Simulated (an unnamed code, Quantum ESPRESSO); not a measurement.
# Pb: work function by face, part 5 of 6

Which face of Pb holds its electrons most tightly, and does packing explain the order?

Quantum ESPRESSO 7.5; plane-wave DFT, PBE, GBRV ultrasoft pseudopotentials; geometry and cross-check by the unnamed code with PAW datasets.

So far. Step 11 (Potential by pp.x of (100)): On (100) the work function under LDA lies +0.32 eV from PBE's. Step 12 (Geometry from the unnamed code of (110)): The relaxation lowers the energy by 10 meV an atom. Held were the atoms numbered 3, 4 and 5; the forces quoted are those on the free ones.

### 13. Ground state of (110), PBE

Level of this step: plane-wave DFT, PBE, GBRV ultrasoft pseudopotentials (Quantum ESPRESSO 7.5).

110.pbe.in

```
&control
  prefix = '110.pbe'
  outdir = './out'
  pseudo_dir = './pseudo'
  calculation = 'scf'
  tprnfor = .true.
/
&system
  ibrav = 0
  nat = 7
  ntyp = 1
  ecutwfc = 40
  ecutrho = 200
  occupations = 'smearing'
  smearing = 'mv'
  degauss = 0.02
/
&electrons
  conv_thr = 1e-07
  mixing_beta = 0.4
  electron_maxstep = 120
  mixing_mode = 'local-TF'
/
ATOMIC_SPECIES
  Pb  207.2000  pb_pbe_v1.uspp.F.UPF
CELL_PARAMETERS angstrom
  4.95000000000000 0.00000000000000 0.00000000000000
  0.00000000000000 3.50017856690000 0.00000000000000
  0.00000000000000 0.00000000000000 26.50053570060000
ATOMIC_POSITIONS crystal
  Pb  0.000000000000 0.000000000000 0.305859260767
  Pb  0.500000000000 0.500000000000 0.362804964857
  Pb  0.000000000000 0.000000000000 0.433960230000
  Pb  0.500000000000 0.500000000000 0.500000000000
  Pb  0.000000000000 0.000000000000 0.566039770000
  Pb  0.500000000000 0.500000000000 0.637195036807
  Pb  0.000000000000 0.000000000000 0.694140741210
K_POINTS automatic
  6 8 1 0 0 0
```

Command:

```bash
OMP_NUM_THREADS=1 mpirun -n 4 pw.x -nk 2 -in 110.pbe.in > 110.pbe.out
```

Output:

```text
[banner, memory and clock lines left out]
Program PWSCF v.7.5 starts

          URL

     Message from routine setup:
     using ibrav=0 with symmetry is DISCOURAGED, use correct ibrav instead

     bravais-lattice index     =            0
     lattice parameter (alat)  =       9.3541  a.u.
     unit-cell volume          =    3098.4654 (a.u.)^3
     number of atoms/cell      =            7
     number of atomic types    =            1
     number of electrons       =        98.00
     number of Kohn-Sham states=           59
     kinetic-energy cutoff     =      40.0000  Ry
     charge density cutoff     =     200.0000  Ry
     scf convergence threshold =      1.0E-07
     mixing beta               =       0.4000
     number of iterations used =            8  local-TF  mixing
     Exchange-correlation= SLA  PW   PBE  PBE
                           (   1   4   3   4   0   0   0)

     celldm(1)=   9.354144  celldm(2)=   0.000000  celldm(3)=   0.000000
     celldm(4)=   0.000000  celldm(5)=   0.000000  celldm(6)=   0.000000

     crystal axes: (cart. coord. in units of alat)
               a(1) = (   1.000000   0.000000   0.000000 )
               a(2) = (   0.000000   0.707107   0.000000 )
               a(3) = (   0.000000   0.000000   5.353644 )

     reciprocal axes: (cart. coord. in units 2 pi/alat)
               b(1) = (  1.000000  0.000000  0.000000 )
               b(2) = (  0.000000  1.414214  0.000000 )
               b(3) = (  0.000000  0.000000  0.186789 )

     PseudoPot. # 1 for Pb read from file:
     ./pseudo/pb_pbe_v1.uspp.F.UPF
     Pseudo is Ultrasoft + core correction, Zval = 14.0
     Generated by new atomic code, or converted to UPF format
     Using radial grid of  899 points,  6 beta functions with:
                l(1) =   0
                l(2) =   0
                l(3) =   1
                l(4) =   1
                l(5) =   2
                l(6) =   2
     Q(r) pseudized with  6 coefficients,  rinner =    1.000   1.000   1.000
                                                       1.000   1.000

     atomic species   valence    mass     pseudopotential
     Pb               14.00   207.20000     Pb( 1.00)

      8 Sym. Ops., with inversion, found

   Cartesian axes

     site n.     atom                  positions (alat units)
         1        Pb     tau(   1) = (   0.0000000   0.0000000   1.6374615  )
         2        Pb     tau(   2) = (   0.5000000   0.3535534   1.9423285  )
         3        Pb     tau(   3) = (   0.0000000   0.0000000   2.3232684  )
         4        Pb     tau(   4) = (   0.5000000   0.3535534   2.6768218  )
         5        Pb     tau(   5) = (   0.0000000   0.0000000   3.0303752  )
         6        Pb     tau(   6) = (   0.5000000   0.3535534   3.4113151  )
         7        Pb     tau(   7) = (   0.0000000   0.0000000   3.7161821  )

     number of k points=    20  Marzari-Vanderbilt smearing, width (Ry)=  0.0200
                       cart. coord. in units 2pi/alat
        k(    1) = (   0.0000000   0.0000000   0.0000000), wk =   0.0416667
        k(    2) = (   0.0000000   0.1767767   0.0000000), wk =   0.0833333
        k(    3) = (   0.0000000   0.3535534   0.0000000), wk =   0.0833333
        k(    4) = (   0.0000000   0.5303301   0.0000000), wk =   0.0833333
        k(    5) = (   0.0000000  -0.7071068   0.0000000), wk =   0.0416667
        k(    6) = (   0.1666667   0.0000000   0.0000000), wk =   0.0833333
        k(    7) = (   0.1666667   0.1767767   0.0000000), wk =   0.1666667
        k(    8) = (   0.1666667   0.3535534   0.0000000), wk =   0.1666667
        k(    9) = (   0.1666667   0.5303301   0.0000000), wk =   0.1666667
        k(   10) = (   0.1666667  -0.7071068   0.0000000), wk =   0.0833333
        k(   11) = (   0.3333333   0.0000000   0.0000000), wk =   0.0833333
        k(   12) = (   0.3333333   0.1767767   0.0000000), wk =   0.1666667
        k(   13) = (   0.3333333   0.3535534   0.0000000), wk =   0.1666667
        k(   14) = (   0.3333333   0.5303301   0.0000000), wk =   0.1666667
        k(   15) = (   0.3333333  -0.7071068   0.0000000), wk =   0.0833333
        k(   16) = (  -0.5000000   0.0000000   0.0000000), wk =   0.0416667
        k(   17) = (  -0.5000000   0.1767767   0.0000000), wk =   0.0833333
        k(   18) = (  -0.5000000   0.3535534   0.0000000), wk =   0.0833333
        k(   19) = (  -0.5000000   0.5303301   0.0000000), wk =   0.0833333
        k(   20) = (  -0.5000000  -0.7071068   0.0000000), wk =   0.0416667

     Dense  grid:   147895 G-vectors     FFT dimensions: (  45,  30, 225)

     Smooth grid:   105955 G-vectors     FFT dimensions: (  40,  27, 216)

     Check: negative core charge=   -0.000007

     Initial potential from superposition of free atoms

     starting charge      97.9835, renormalised to      98.0000

     negative rho (up, down):  1.151E-01 0.000E+00
     Starting wfcs are   63 randomized atomic wfcs

     Self-consistent Calculation

     iteration #  1     ecut=    40.00 Ry     beta= 0.40
     Davidson diagonalization with overlap
     ethr =  1.00E-02,  avg # of iterations =  2.6

     Threshold (ethr) on eigenvalues was too large:
     Diagonalizing with lowered threshold

     Davidson diagonalization with overlap
     ethr =  7.68E-05,  avg # of iterations =  5.5

     negative rho (up, down):  1.133E-01 0.000E+00

     total energy              =   -1149.05157493 Ry
     estimated scf accuracy    <       0.09136596 Ry

     iteration #  2     ecut=    40.00 Ry     beta= 0.40
     Davidson diagonalization with overlap
     ethr =  9.32E-05,  avg # of iterations =  1.0

     negative rho (up, down):  1.118E-01 0.000E+00

     total energy              =   -1149.03741160 Ry
     estimated scf accuracy    <       0.05868117 Ry

     iteration #  3     ecut=    40.00 Ry     beta= 0.40
     Davidson diagonalization with overlap
     ethr =  5.99E-05,  avg # of iterations =  4.1

     negative rho (up, down):  1.133E-01 0.000E+00

     total energy              =   -1149.04298847 Ry
     estimated scf accuracy    <       0.00422991 Ry

     iteration #  4     ecut=    40.00 Ry     beta= 0.40
     Davidson diagonalization with overlap
     ethr =  4.32E-06,  avg # of iterations =  4.6

     negative rho (up, down):  1.143E-01 0.000E+00

     total energy              =   -1149.04250691 Ry
     estimated scf accuracy    <       0.00344319 Ry

     iteration #  5     ecut=    40.00 Ry     beta= 0.40
     Davidson diagonalization with overlap
     ethr =  3.51E-06,  avg # of iterations =  5.8

[...]
-13.7388 -13.6859 -13.6726 -13.6529 -13.6494 -13.6417 -13.6340 -13.6189
   -13.6059 -13.5876 -13.5811 -13.5785 -13.5547 -13.5487 -13.5474 -13.5366
   -13.5353 -13.5074 -13.5064  -5.2453  -5.0354  -4.8367  -4.5068  -4.1002
    -3.9525  -3.5155   0.6069   0.7308   1.0354   1.0687   1.2716   1.3269
     1.3437   3.5673   3.7079   4.1949   4.6016   4.7980   4.9461   5.2439
     5.3073   5.8026   5.9927

          k = 0.3333 0.0000 0.0000 ( 13241 PWs)   bands (ev):

   -13.9647 -13.9177 -13.9107 -13.8755 -13.8709 -13.8596 -13.8555 -13.8424
   -13.8382 -13.8267 -13.8228 -13.8162 -13.8095 -13.7911 -13.7806 -13.7798
   -13.7585 -13.7441 -13.7433 -13.7423 -13.7262 -13.7041 -13.6956 -13.6743
   -13.6511 -13.6417 -13.6372 -13.6045 -13.6036 -13.5809 -13.5729 -13.5570
   -13.5569 -13.5251 -13.5242  -7.5647  -7.0445  -6.2296  -5.5124  -5.1165
    -5.0797  -4.7496  -0.1964   0.0738   1.1417   1.6826   2.7032   3.5073
     4.5854   5.5329   5.5469   6.0565   6.4181   6.5329   6.9651   7.2013
     7.5349   7.6979   7.7513

          k = 0.3333 0.1768 0.0000 ( 13219 PWs)   bands (ev):

   -13.9352 -13.8934 -13.8842 -13.8837 -13.8668 -13.8461 -13.8457 -13.8328
   -13.8280 -13.8208 -13.8160 -13.8065 -13.8006 -13.7922 -13.7811 -13.7722
   -13.7529 -13.7518 -13.7439 -13.7345 -13.7130 -13.7073 -13.6919 -13.6842
   -13.6683 -13.6505 -13.6456 -13.6056 -13.6054 -13.5885 -13.5751 -13.5607
   -13.5569 -13.5402 -13.5400  -7.3672  -6.8510  -6.0456  -5.3487  -4.9590
    -4.9208  -4.6029   0.0273   0.2894   1.3278   1.8532   2.5828   3.5203
     4.2380   4.6768   5.2216   5.5262   5.6696   5.9973   6.5551   6.7742
     7.0211   7.0617   7.1976

          k = 0.3333 0.3536 0.0000 ( 13236 PWs)   bands (ev):

   -13.9079 -13.8907 -13.8898 -13.8640 -13.8560 -13.8433 -13.8404 -13.8321
   -13.8184 -13.8053 -13.7994 -13.7950 -13.7820 -13.7792 -13.7616 -13.7518
   -13.7416 -13.7398 -13.7338 -13.7264 -13.7192 -13.7062 -13.6869 -13.6732
   -13.6534 -13.6362 -13.6251 -13.6188 -13.6021 -13.5992 -13.5797 -13.5703
   -13.5656 -13.5634 -13.5545  -6.7842  -6.2816  -5.5069  -4.9099  -4.5373
    -4.4632  -4.2008   0.6672   0.8919   1.2625   1.5778   2.3068   2.5541
     3.1436   3.3523   3.5600   4.1595   4.4768   5.0706   5.1326   6.0287
     6.3600   6.8008   7.0240

          k = 0.3333 0.5303 0.0000 ( 13236 PWs)   bands (ev):

   -13.9247 -13.9107 -13.8853 -13.8730 -13.8665 -13.8510 -13.8489 -13.8369
   -13.8369 -13.8180 -13.8042 -13.8034 -13.8000 -13.7927 -13.7737 -13.7640
   -13.7486 -13.7206 -13.7096 -13.6922 -13.6913 -13.6773 -13.6643 -13.6388
   -13.6222 -13.6041 -13.6007 -13.6000 -13.5912 -13.5729 -13.5719 -13.5700
   -13.5617 -13.5348 -13.5330  -5.8742  -5.4024  -4.7039  -4.4779  -4.1245
    -3.8272  -3.7570  -0.1737   0.4419   1.2336   1.3226   1.4958   1.4961
     1.6688   2.2567   2.9450   3.1441   4.0175   5.0382   5.2218   5.5636
     5.7459   6.5769   6.7446

          k = 0.3333-0.7071 0.0000 ( 13242 PWs)   bands (ev):

   -13.9282 -13.9140 -13.9024 -13.8847 -13.8604 -13.8580 -13.8498 -13.8471
   -13.8339 -13.8334 -13.8217 -13.8120 -13.8094 -13.7928 -13.7900 -13.7799
   -13.7598 -13.7210 -13.6957 -13.6773 -13.6771 -13.6583 -13.6562 -13.6246
   -13.6190 -13.6023 -13.5908 -13.5852 -13.5741 -13.5716 -13.5598 -13.5558
   -13.5549 -13.5009 -13.5007  -4.9828  -4.7635  -4.6128  -4.2731  -3.9471
    -3.8072  -3.4609  -0.2090  -0.1651   0.3072   0.3821   0.8494   1.0310
     1.2240   2.6549   3.5869   3.7231   3.9678   3.9870   5.3943   5.4900
     5.6650   5.7283   6.7845

          k =-0.5000 0.0000 0.0000 ( 13242 PWs)   bands (ev):

   -13.9365 -13.9365 -13.9050 -13.8763 -13.8624 -13.8619 -13.8516 -13.8493
   -13.8405 -13.8404 -13.8321 -13.8156 -13.7988 -13.7801 -13.7794 -13.7685
   -13.7620 -13.7600 -13.7545 -13.7362 -13.7172 -13.7100 -13.7084 -13.6828
   -13.6593 -13.6383 -13.6340 -13.5999 -13.5932 -13.5808 -13.5691 -13.5446
   -13.5439 -13.5377 -13.5368  -6.7981  -6.5868  -6.3618  -6.0273  -5.5811
    -5.4291  -4.9519  -0.3799  -0.1833   1.1126   1.4032   3.0078   3.3888
     4.8173   5.8683   6.4870   7.0448   7.3384   7.3499   7.5006   7.5688
     7.7919   7.9002   7.9140

          k =-0.5000 0.1768 0.0000 ( 13192 PWs)   bands (ev):

   -13.9163 -13.9052 -13.8805 -13.8666 -13.8544 -13.8514 -13.8505 -13.8309
   -13.8288 -13.8254 -13.8233 -13.8064 -13.7962 -13.7746 -13.7720 -13.7703
   -13.7680 -13.7547 -13.7537 -13.7355 -13.7155 -13.7107 -13.7055 -13.6948
   -13.6569 -13.6483 -13.6425 -13.6019 -13.5900 -13.5838 -13.5701 -13.5652
   -13.5643 -13.5545 -13.5536  -6.6089  -6.3986  -6.1786  -5.8465  -5.4109
    -5.2630  -4.8000  -0.1447   0.0295   1.3154   1.5828   3.0798   3.3986
     4.1576   5.0063   5.3220   5.8834   6.1670   6.2290   6.2782   6.6940
     7.1420   7.2920   7.6216

          k =-0.5000 0.3536 0.0000 ( 13212 PWs)   bands (ev):

   -13.8889 -13.8708 -13.8653 -13.8630 -13.8543 -13.8466 -13.8287 -13.8192
   -13.8173 -13.8051 -13.7946 -13.7945 -13.7875 -13.7770 -13.7615 -13.7539
   -13.7499 -13.7481 -13.7362 -13.7254 -13.7229 -13.7208 -13.6912 -13.6775
   -13.6335 -13.6275 -13.6263 -13.6067 -13.6038 -13.6019 -13.5933 -13.5905
   -13.5859 -13.5796 -13.5692  -6.0648  -5.8552  -5.6537  -5.3249  -4.9239
    -4.7848  -4.3643   0.5412   0.6287   1.8215   1.8869   2.0534   2.1812
     2.4956   3.2432   3.8270   4.0721   4.5811   4.6238   4.6599   6.5108
     6.6716   6.9172   7.4606

          k =-0.5000 0.5303 0.0000 ( 13270 PWs)   bands (ev):

   -13.8901 -13.8866 -13.8708 -13.8585 -13.8577 -13.8359 -13.8300 -13.8133
   -13.8127 -13.8043 -13.8039 -13.8002 -13.7980 -13.7966 -13.7869 -13.7681
   -13.7645 -13.7548 -13.7310 -13.7202 -13.6999 -13.6852 -13.6730 -13.6294
   -13.6206 -13.6200 -13.5978 -13.5963 -13.5948 -13.5937 -13.5863 -13.5862
   -13.5671 -13.5362 -13.5343  -5.2956  -5.0793  -4.9206  -4.5854  -4.2523
    -4.1177  -3.7683   0.1581   0.2293   0.6923   0.8160   1.2601   1.5704
     1.6295   2.1696   2.6979   3.3193   3.4014   4.8327   5.2878   5.4996
     5.8010   6.2695   7.2068

          k =-0.5000-0.7071 0.0000 ( 13276 PWs)   bands (ev):

   -13.8914 -13.8901 -13.8746 -13.8692 -13.8538 -13.8438 -13.8334 -13.8116
   -13.8108 -13.8103 -13.8100 -13.8018 -13.7969 -13.7966 -13.7942 -13.7933
   -13.7791 -13.7739 -13.7377 -13.7287 -13.6926 -13.6819 -13.6466 -13.6272
   -13.6254 -13.6046 -13.5946 -13.5932 -13.5914 -13.5786 -13.5626 -13.5617
   -13.5550 -13.4999 -13.4974  -4.8260  -4.5981  -4.4839  -4.1349  -3.8638
    -3.7264  -3.4325  -0.7184  -0.6605  -0.1239  -0.0200   0.8397   0.8643
     1.8893   2.3962   2.6695   3.6624   3.8480   4.2730   4.8293   5.1058
     5.9032   6.3458   6.4725

     the Fermi energy is     3.2207 ev

!    total energy              =   -1149.04307140 Ry
     estimated scf accuracy    <       0.00000009 Ry
     smearing contrib. (-TS)   =       0.00013814 Ry
     internal energy E=F+TS    =   -1149.04320954 Ry

     The total energy is F=E-TS. E is the sum of the following terms:
     one-electron contribution =   -4976.95032950 Ry
     hartree contribution      =    2534.86047275 Ry
     xc contribution           =    -443.60404940 Ry
     ewald contribution        =    1736.65069662 Ry

     convergence has been achieved in  11 iterations

     negative rho (up, down):  1.187E-01 0.000E+00

     Forces acting on atoms (cartesian axes, Ry/au):

     atom    1 type  1   force =     0.00000000    0.00000000    0.00027751
     atom    2 type  1   force =     0.00000000    0.00000000    0.00030734
     atom    3 type  1   force =     0.00000000    0.00000000   -0.00816305
     atom    4 type  1   force =     0.00000000    0.00000000    0.00000000
     atom    5 type  1   force =     0.00000000    0.00000000    0.00816305
     atom    6 type  1   force =     0.00000000    0.00000000   -0.00030734
     atom    7 type  1   force =     0.00000000    0.00000000   -0.00027751

     Total force =     0.011559     Total SCF correction =     0.000911

     XML data file, charge density, pseudopotentials, collected wavefunctions

```

Hardware: 4 MPI ranks of Arm Neoverse N1, shared host.

Numbers from this step:

- free energy: -15633.5274 eV
- Fermi energy: 3.221 eV

### 14. Potential by pp.x of (110)

110.pbe.pot.in

```
&inputpp
  prefix = '110.pbe'
  outdir = './out'
  filplot = '110.pbe.pot.dat'
  plot_num = 11
/
```

Command:

```bash
OMP_NUM_THREADS=1 mpirun -n 4 pp.x -in 110.pbe.pot.in > 110.pbe.pot.out
```

Output:

```text
[banner, memory and clock lines left out]
Program POST-PROC v.7.5 starts

          URL

     ./out/110.pbe.save/

     IMPORTANT: XC functional enforced from input :
     Exchange-correlation= PBE
                           (   1   4   3   4   0   0   0)
     Any further DFT definition will be discarded
     Please, verify this is what you really want

     Check: negative core charge=   -0.000007

     negative rho (up, down):  1.187E-01 0.000E+00

     Calling punch_plot, plot_num =  11
     Writing data to file  110.pbe.pot.dat
     Message from routine chdens:
     namelist plot not found or invalid, exiting
```

Read from the output:

```
work function of the upper face                                       : 3.710 eV
slope of the potential above                                          : 3.86e-4 eV/Å
upper vacuum line continued to the top atoms, over the Fermi level    : 3.707 eV
work function of the lower face                                       : 3.710 eV
slope of the potential below                                          : -2.63e-4 eV/Å
lower vacuum line continued to the bottom atoms, over the Fermi level : 3.708 eV
```

The potential energy, planar mean oscillates, so the rows of the table below give means over windows of 1.77 Å about each position, cut where the curve ends. Its maxima inside the range that stand out by 2 % of the span (Å: eV): 8.8: -6.58, 10.6: -2.55, 12.4: -3.89, 14.1: -3.89, 15.9: -2.55, 17.7: -6.58. Its minima: 8.1: -9.07, 9.5: -9.19, 11.5: -8.96, 13.3: -9.08, 15.0: -8.96, 17.0: -9.19, 18.4: -9.07.

Electrostatic potential energy of an electron; zero at the Fermi level. Potential energy, planar mean against z; means over each step:

| z (Å) | potential energy, planar mean (eV) |
| --- | --- |
| 0.89 | 3.71 |
| 2.66 | 3.71 |
| 4.43 | 3.70 |
| 6.20 | 3.14 |
| 7.97 | -5.91 |
| 9.74 | -6.68 |
| 11.51 | -6.34 |
| 13.28 | -6.62 |
| 15.05 | -6.30 |
| 16.82 | -6.79 |
| 18.59 | -5.68 |
| 20.36 | 3.21 |
| 22.13 | 3.70 |
| 23.90 | 3.71 |
| 25.67 | 3.71 |

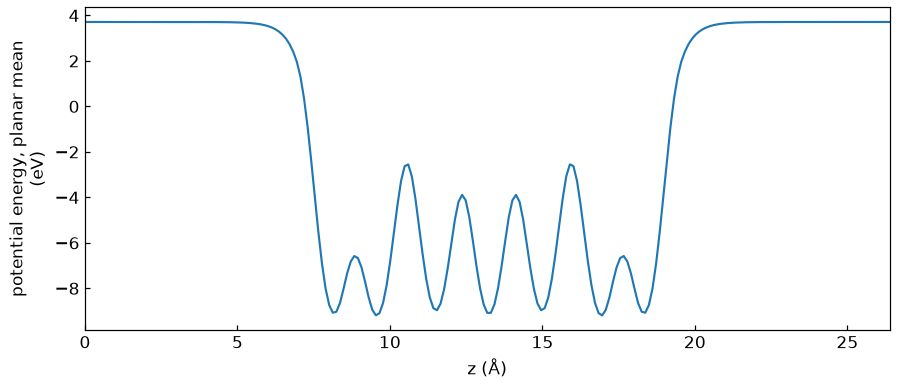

Potential energy, planar mean against z.

[end of part 5 of 6]

[Logs are printed without paths, hosts, clocks, repeated set-up lines and the standing remarks that a program may print on its own settings, such as how far it seeks lower states.]

[Hosts, paths, dates, database ids (printed as entryN), source tags and the programs' standing remarks are cut or masked in the printed files.]

[Maps of the electrostatic potential energy from the unnamed code leave out the sawtooth potential of an applied field or a dipole correction, so their vacuum need not be flat; planar profiles and work functions include it.]
